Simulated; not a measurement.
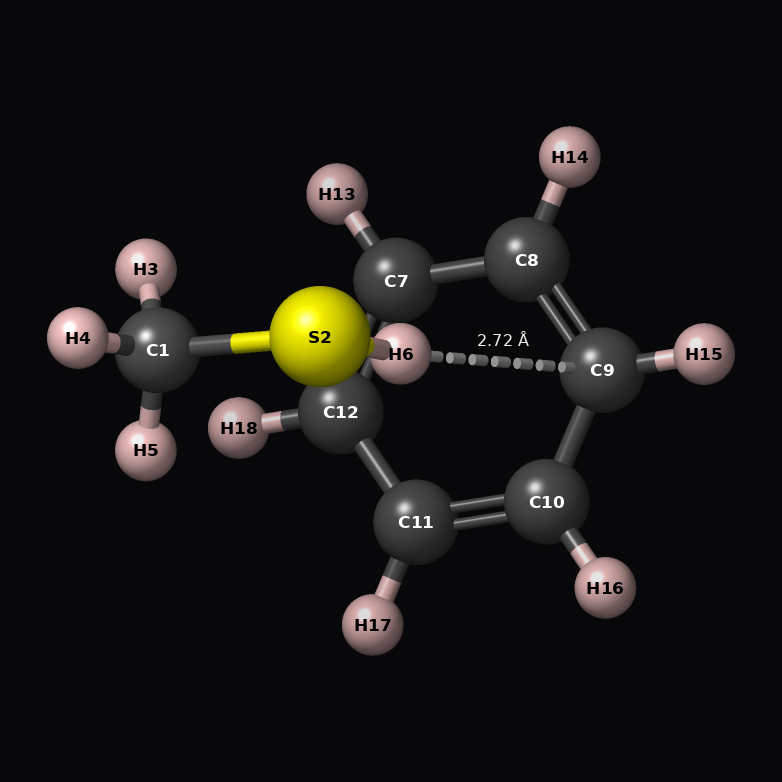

Two molecules or ions; the broken line marks their closest contact (measured against van der Waals radii). The computed structure is the end point of a PBE0-D4/def2-TZVP optimisation. No frequency run is at hand to confirm it as a minimum. Program: an electronic-structure code.

Which two species are they?

CH4S and C6H6 (`CS.c1ccccc1`).

Give the counterpoise-corrected interaction energy (kJ/mol, monomers kept as in the pair) with CCSD(T)/CBS (MP2 limit from def2-TZVPPD and def2-QZVPPD plus CCSD(T) − MP2); B2PLYP (frozen core)/def2-TZVPPD; RHF-MP2 (frozen core)/def2-QZVPPD; PBE0-D4/def2-TZVPPD; B97M-V/def2-TZVPPD; ωB97X-V/def2-TZVPPD.

| level | interaction energy (kJ/mol) |
| --- | --- |
| CCSD(T)/CBS (MP2 limit from def2-TZVPPD and def2-QZVPPD plus CCSD(T) − MP2) | −14.3 |
| B2PLYP (frozen core)/def2-TZVPPD | −4.8 |
| RHF-MP2 (frozen core)/def2-QZVPPD | −18.0 |
| PBE0-D4/def2-TZVPPD | −14.8 |
| B97M-V/def2-TZVPPD | −13.1 |
| ωB97X-V/def2-TZVPPD | −13.7 |

Cost: 15 of the runs behind this (inputs of 6 to 18 atoms) needed 1.9 to 8 s of wall time each (median 3.1 s), on one NVIDIA H100 GPU, with 4 threads (processor not recorded). Some GPUs were shared, and the program was a development build.
